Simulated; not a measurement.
Single-point calculation, with input and output: AlGaAs₂

AlGaAs₂ (8 atoms in the cell), computed with DFT, r2SCAN, plane waves, PAW.

The structure was built on a prototype by a generator; it need not be a known phase. The run did not end well. The geometry comes from this level: r2SCAN. Figures and captions count atoms from 1; the log counts them from 0 in places.

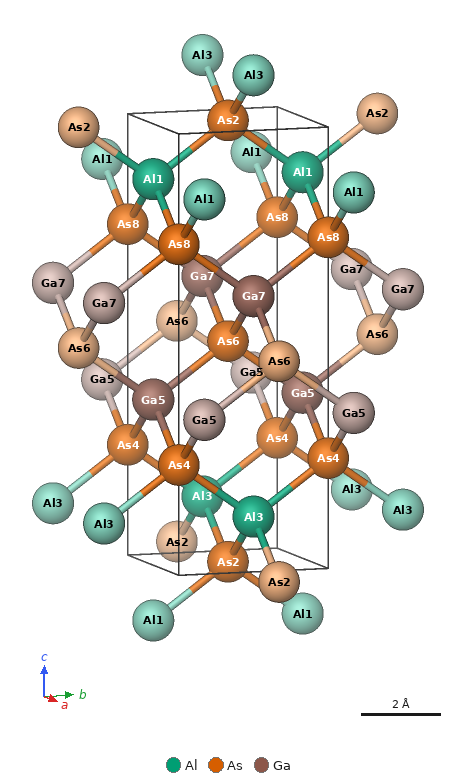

Figure 1. The structure (ball-and-stick view of the cell of the calculation, seen slightly off an axis; neighbours outside the cell are drawn fainter; atoms are numbered from 1 in the order of the input). Near neighbours in the crystal (not all of them lie inside the picture): Al has 4 As at 2.45 to 2.46 Å; As has 4 Al at 2.46 Å; As has 2 Al at 2.45 Å and 2 Ga at 2.46 Å; Ga has 4 As at 2.45 to 2.46 Å; As has 4 Ga at 2.45 Å.

Input:
```yaml
crystal:
  lattice:
    - [4.0148433684, 0.0, 0.0]
    - [0.0, 4.0148433684, 0.0]
    - [0.0, 0.0, 11.3256510764]
  atoms:
    - { symbol: Al, position: [0.5, 0.0, 0.8747497825] }
    - { symbol: As, position: [0.5, 0.5, 0.0] }
    - { symbol: Al, position: [0.0, 0.5, 0.1252502175] }
    - { symbol: As, position: [0.0, 0.0, 0.2499918895] }
    - { symbol: Ga, position: [0.5, 0.0, 0.3752897412] }
    - { symbol: As, position: [0.5, 0.5, 0.5] }
    - { symbol: Ga, position: [0.0, 0.5, 0.6247102588] }
    - { symbol: As, position: [0.0, 0.0, 0.7500081105] }
kpoints:
  mp_grid: { grid: [6, 6, 2] }
hamiltonian:
  xc: r2scan
scf:
  occupations: { method: fixed }
dielectric: {}
```

Run on 4 threads of Arm Neoverse V2, 24 GiB of memory available, shared host.

Run as:
```bash
dft run input.yaml --threads 4 --pin off --max-ram 6451MiB --backend cpu --events-out ev --progress --plain --runs-dir out
```

Output:
```
Engine: dft, aarch64-unknown-linux-gnu
Pseudopotentials: kind: paw
Pseudopotential: Al, paw, valence charge 3, recommended cutoff 500 eV (meta_gga), Al.paw
Pseudopotential: As, paw, valence charge 15, recommended cutoff 500 eV (meta_gga), As.paw
Pseudopotential: Ga, paw, valence charge 13, recommended cutoff 500 eV (meta_gga), Ga.paw
Functional definition: r2SCAN
  parameter k0 = 0.174
  parameter k1 = 0.065
  parameter a1 = 4.9479
  exchange = r2scan_x(k0 = k0, k1 = k1, a1 = a1)
  correlation = r2scan_c
Crystal: 8 atoms, lattice volume = 182.558 Å³
Basis set: ecut = 500 eV, 4689 PW (Γ), exchange–correlation on 120×120×360 points (64 copies of the dense FFT grid, shifted against one another)
Bands: 56, of which v1, the nominal top of the filled ones, is band 46 counted from 1 (45 counted from 0)
Symmetry: 8 space group operations
k-points: 32 of 72 (irreducible under 2 space group operations, time reversal used)
Non-local potential: Al, projectors of the file, l = 0: 2, l = 1: 2, l = 2: 1
Non-local potential: As, projectors of the file, l = 0: 2, l = 1: 2, l = 2: 3, l = 3: 1
Non-local potential: Ga, projectors of the file, l = 0: 2, l = 1: 2, l = 2: 3, l = 3: 1
PAW form: soft (Blöchl's): semilocal exchange-correlation on the pseudo side does not see the compensation charge
PAW frozen core: Al, regenerated for the run's functional (the file was generated under x = pbe(κ = 0.804, μ = 0.2195149727645171), c = pbe(β = 0.06672455060314922))
PAW frozen core: As, regenerated for the run's functional (the file was generated under x = pbe(κ = 0.804, μ = 0.2195149727645171), c = pbe(β = 0.06672455060314922))
PAW frozen core: Ga, regenerated for the run's functional (the file was generated under x = pbe(κ = 0.804, μ = 0.2195149727645171), c = pbe(β = 0.06672455060314922))
PAW one-centre angular grid: Al, 302 points (default); XC on 160 Gauss nodes
PAW one-centre angular grid: As, 590 points (default); XC on 160 Gauss nodes
PAW one-centre angular grid: Ga, 590 points (default); XC on 160 Gauss nodes
Initial density: superposition of atomic densities (neutral atoms: chi_scale 0, normalization atom), corrected by the library's trained network
Initial wavefunctions: pseudopotential atomic-orbital guess
Functional: x = r2scan, c = r2scan; τ floored in thin density (d = 2e-4 eV/Å³)
SCF iter   1: F=—  HF=-28123.908163 eV  |F-HF|=—  |Δ(HF+E_count)|=         —  Δρ=6.13e-3  dr2=4.65e-2  dr2_τ=2.63e-2  ethr=1.77e-3  ⟨swp⟩=4.7  Hψ=5740  notcnv=0  defer=219
preconditioner: auto → Resta (q_TF=auto, 2.434 Å⁻¹)  ε∞=3.2  [insulator: Δε(μ)=1.579 eV  Ē_g=13.322 eV  n_scr=48 (ndim 8)  ℏωp=19.8 eV  f_vac=0.040  ε∞_Penn≈3.2]
SCF iter   2: F=—  HF=-28123.967399 eV  |F-HF|=—  |Δ(HF+E_count)|=   5.92e-2  Δρ=2.06e-3  dr2=8.95e-3  dr2_τ=1.15e-4  ethr=5.05e-5  ⟨swp⟩=3.0  Hψ=3681  notcnv=0  defer=256
SCF iter   3: F=—  HF=-28123.966175 eV  |F-HF|=—  |Δ(HF+E_count)|=   1.22e-3  Δρ=1.53e-3  dr2=3.40e-3  dr2_τ=2.42e-5  ethr=9.73e-6  ⟨swp⟩=2.1  Hψ=2563  notcnv=0  defer=256
SCF iter   4: F=—  HF=-28123.966135 eV  |F-HF|=—  |Δ(HF+E_count)|=   4.00e-5  Δρ=3.40e-4  dr2=2.77e-4  dr2_τ=3.90e-6  ethr=3.70e-6  ⟨swp⟩=2.0  Hψ=2560  notcnv=0  defer=256
SCF iter   5: F=—  HF=-28123.966026 eV  |F-HF|=—  |Δ(HF+E_count)|=   1.09e-4  Δρ=1.22e-4  dr2=2.51e-5  dr2_τ=5.13e-7  ethr=3.01e-7  ⟨swp⟩=2.0  Hψ=3139  notcnv=0  defer=256
SCF iter   6: F=—  HF=-28123.966035 eV  |F-HF|=—  |Δ(HF+E_count)|=   9.11e-6  Δρ=3.69e-5  dr2=4.58e-6  dr2_τ=3.73e-8  ethr=2.73e-8  ⟨swp⟩=2.0  Hψ=2052  notcnv=0  defer=134
SCF iter   7: F=—  HF=-28123.966026 eV  |F-HF|=—  |Δ(HF+E_count)|=   9.30e-6  Δρ=1.10e-5  dr2=3.82e-7  dr2_τ=2.41e-9  ethr=4.98e-9  ⟨swp⟩=2.0  Hψ=2157  notcnv=0  defer=127
SCF iter   8: F=—  HF=-28123.966026 eV  |F-HF|=—  |Δ(HF+E_count)|=   4.70e-8  Δρ=3.11e-6  dr2=5.16e-8  dr2_τ=3.84e-10  ethr=4.15e-10  ⟨swp⟩=2.0  Hψ=2497  notcnv=0  defer=127
SCF iter   9: F=—  HF=-28123.966026 eV  |F-HF|=—  |Δ(HF+E_count)|=   1.02e-8  Δρ=9.30e-7  dr2=3.01e-9  dr2_τ=2.82e-11  ethr=5.61e-11  ⟨swp⟩=2.0  Hψ=2083  notcnv=0  defer=127
SCF iter  10: F=—  HF=-28123.966026 eV  |F-HF|=—  |Δ(HF+E_count)|=  4.37e-10  Δρ=3.42e-7  dr2=4.65e-10  dr2_τ=6.83e-12  ethr=3.27e-12  ⟨swp⟩=2.0  Hψ=3137  notcnv=0  defer=127
SCF iter  11: F=-28123.966026 eV  HF=-28123.966026 eV  |F-HF|=3.64e-12  |Δ(HF+E_count)|=  4.58e-10  Δρ=1.12e-7  dr2=2.48e-11  dr2_τ=2.94e-13  ethr=1.00e-12  ⟨swp⟩=10.4  Hψ=7716  notcnv=0
SCF 1 converged in 11 iterations: F = -28123.966026 eV  dr2 = 2.48e-11
  greatest PAW one-centre occupation: 0.999 electrons in one spin orbital (limit 2), on the As atom at site 5 (counted from 0), in its partial waves of l = 2
DFPT response loops at Γ: preconditioner auto → Resta (q_TF=auto, 2.434 Å⁻¹)  ε∞=6.1 (no band partly filled); β = 1.00, the filter's whole step (`scf.mixing.beta` (0.50) is not read by the response loops at its default; to damp them type it under 1.00, their step now; it binds the ground state too); Broyden in place of MSR1
── the response to a field inside a basis, on 14×14×6 k-points: an SCF that follows is theirs, and a resumed run solves both again ──
Bands: 47, of which v1, the nominal top of the filled ones, is band 46 counted from 1 (45 counted from 0)
k-points: 84 of 1176 (time reversal used)
Initial density: handed on by an earlier stage of this run
Initial wavefunctions: pseudopotential atomic-orbital guess (no wavefunctions were taken with the density)
Eigensolver: Dense (84 Hₖ)
SCF iter   1: F=—  HF=-28123.511589 eV  |F-HF|=—  |Δ(HF+E_count)|=         —  Δρ=5.93e-4  dr2=4.08e-4  dr2_τ=2.04e-5  ethr=1.00e-1
preconditioner: auto → Resta (q_TF=auto, 2.434 Å⁻¹)  ε∞=4.0  [insulator: Δε(μ)=1.849 eV  Ē_g=11.451 eV  n_scr=48 (ndim 8)  ℏωp=19.8 eV  f_vac=0.035  ε∞_Penn≈4.0]
SCF iter   2: F=—  HF=-28123.511750 eV  |F-HF|=—  |Δ(HF+E_count)|=   1.61e-4  Δρ=3.34e-4  dr2=1.29e-4  dr2_τ=3.94e-6  ethr=4.43e-7
SCF iter   3: F=—  HF=-28123.511847 eV  |F-HF|=—  |Δ(HF+E_count)|=   9.70e-5  Δρ=1.42e-4  dr2=2.78e-5  dr2_τ=5.59e-7  ethr=1.40e-7
SCF iter   4: F=—  HF=-28123.511862 eV  |F-HF|=—  |Δ(HF+E_count)|=   1.50e-5  Δρ=2.84e-5  dr2=1.67e-6  dr2_τ=2.06e-8  ethr=3.02e-8
SCF iter   5: F=—  HF=-28123.511862 eV  |F-HF|=—  |Δ(HF+E_count)|=   4.15e-7  Δρ=9.28e-6  dr2=1.79e-7  dr2_τ=3.90e-9  ethr=1.81e-9
SCF iter   6: F=-28123.511862 eV  HF=-28123.511862 eV  |F-HF|=1.00e-9  |Δ(HF+E_count)|=   8.01e-9  Δρ=2.64e-6  dr2=1.47e-8  dr2_τ=2.22e-10  ethr=1.95e-10
SCF 1 converged in 6 iterations: F = -28123.511862 eV  dr2 = 1.47e-8
DFPT response loops at Γ: preconditioner auto → Resta (q_TF=auto, 2.434 Å⁻¹)  ε∞=5.7 (no band partly filled); β = 1.00, the filter's whole step (`scf.mixing.beta` (0.50) is not read by the response loops at its default; to damp them type it under 1.00, their step now; it binds the ground state too); Broyden in place of MSR1
Step cancelled. What follows is not a result of the run: it is the report of the run's own solve, on kpoints, which converged after 11 SCF iterations.
Free energy (F): -28123.966026 eV
Harris-Foulkes:  -28123.966026 eV  (|F-HF|=3.64e-12)
Internal energy: -28123.966026 eV  (E = F + TS)
E sigma→0 (E₀):  -28123.966026 eV
Fermi energy:    6.949801 eV
--- Per-component energies (eV) ---
  E_band       = -1237.698343
  E_kinetic    = 690.520588
  E_local      = -13455.850581  (includes V_loc(G=0)·N_el)
  E_nonlocal   = -1805.900911
  E_hartree    = 6903.219734
  E_xc         = -495.434737
  E_vxc        = -518.848337  (∫ρ·V_xc dr)
  E_paw        = -12346.921882  (= ΣΔE_a)
  E_vpaw       = 19.847205  (= ΣTr[D̂ρ^β])
  E_aug_tail   = -0.000100  (compensation charges beyond the density's cutoff)
  E_vtau       = 26.094187  (kinetic-family band-sum trace: ∫τ·v_τ [+ j·A + Jᵃ·Aᵃ] dr)
  E_ewald      = -7606.342150
  E_core_change = -7.255987  (= ΣΔE_core)
  E_smearing   = -0.000000  (= −TS)
  E_closure    = -0.000000  (closes the sum)
  Σ components = -28123.966026   (vs F -28123.966026, Δ=0.00e0)
--- Band table (eV; the first three rows and the last of 32) ---
  k-point 0: bands = ["-28.5837", "-28.5823", "-28.5823", "-28.5715", "-28.5704", "-28.4254", "-28.4254", "-28.4234", "-28.4234", "-28.4003", "-28.4003", "-28.3994", "-28.3994", "-28.3916", "-28.3916", "-28.2721", "-28.2721", "-28.2720", "-28.2611", "-28.2580", "-8.1366", "-8.0764", "-8.0335", "-8.0335", "-8.0074", "-8.0074", "-7.9792", "-7.9660", "-7.9544", "-7.9478", "-5.7916", "-4.8769", "-4.8546", "-3.4449", "0.6824", "3.2883", "3.3501", "4.4454", "4.4454", "5.3751", "5.3751", "5.3967", "5.3967", "6.9478", "6.9498", "6.9498", "8.5790", "8.7460", "9.1522", "9.6711", "9.7013", "10.9052", "10.9171", "11.3144", "11.3164", "11.3164"]
  k-point 1: bands = ["-28.5837", "-28.5823", "-28.5823", "-28.5715", "-28.5704", "-28.4254", "-28.4254", "-28.4234", "-28.4234", "-28.4003", "-28.4003", "-28.3994", "-28.3994", "-28.3916", "-28.3916", "-28.2721", "-28.2721", "-28.2720", "-28.2611", "-28.2580", "-8.1364", "-8.0767", "-8.0334", "-8.0334", "-8.0074", "-8.0074", "-7.9792", "-7.9659", "-7.9544", "-7.9478", "-5.6606", "-5.4094", "-4.0670", "-3.8889", "1.2344", "1.8612", "4.6506", "4.6506", "4.7345", "4.7345", "5.0839", "5.6231", "6.2249", "6.2249", "6.4887", "6.4887", "8.7607", "9.0820", "9.5750", "9.6555", "10.1091", "10.6240", "10.7079", "10.7803", "12.0934", "12.0934"]
  k-point 2: bands = ["-28.5834", "-28.5824", "-28.5823", "-28.5714", "-28.5704", "-28.4255", "-28.4254", "-28.4233", "-28.4230", "-28.4004", "-28.4003", "-28.3995", "-28.3995", "-28.3916", "-28.3913", "-28.2722", "-28.2721", "-28.2717", "-28.2610", "-28.2581", "-8.1331", "-8.0740", "-8.0449", "-8.0316", "-8.0134", "-8.0092", "-7.9747", "-7.9642", "-7.9557", "-7.9502", "-5.5823", "-4.7188", "-4.7013", "-3.4394", "0.7652", "2.6065", "2.7007", "3.6570", "4.6304", "5.0926", "5.3000", "5.4581", "5.4934", "5.5153", "6.3614", "6.8573", "9.1063", "9.5965", "10.0549", "10.3343", "10.7117", "11.2903", "11.5154", "11.5267", "11.6534", "12.2432"]
  k-point 31: bands = ["-28.5828", "-28.5828", "-28.5812", "-28.5710", "-28.5705", "-28.4258", "-28.4258", "-28.4215", "-28.4215", "-28.4008", "-28.4008", "-28.4001", "-28.4001", "-28.3901", "-28.3901", "-28.2725", "-28.2725", "-28.2694", "-28.2602", "-28.2587", "-8.1577", "-8.0885", "-8.0735", "-8.0023", "-7.9945", "-7.9945", "-7.9753", "-7.9753", "-7.9532", "-7.9532", "-3.5340", "-3.4331", "-3.4220", "-3.3422", "0.3267", "0.3267", "1.3577", "1.3577", "3.9309", "3.9309", "4.0157", "4.0157", "4.0771", "4.1014", "4.1251", "4.1362", "9.5698", "9.8013", "9.8743", "10.1040", "10.1099", "10.1099", "10.7054", "10.7054", "15.4572", "15.6889"]
End of that report.
Error: SIGTERM received: cancelled by the caller ahead of an NSCF pass
```

Outcome:

```tsv
quantity	value
outcome	stopped at the time limit
space group (tolerance 0.01 Å)	P-4m2 (115)
wall time	4.5 min (CPU time 18 min)
peak memory	3 GiB
```

Diagnosis:

The run was cut off by its time limit, so the output is incomplete.
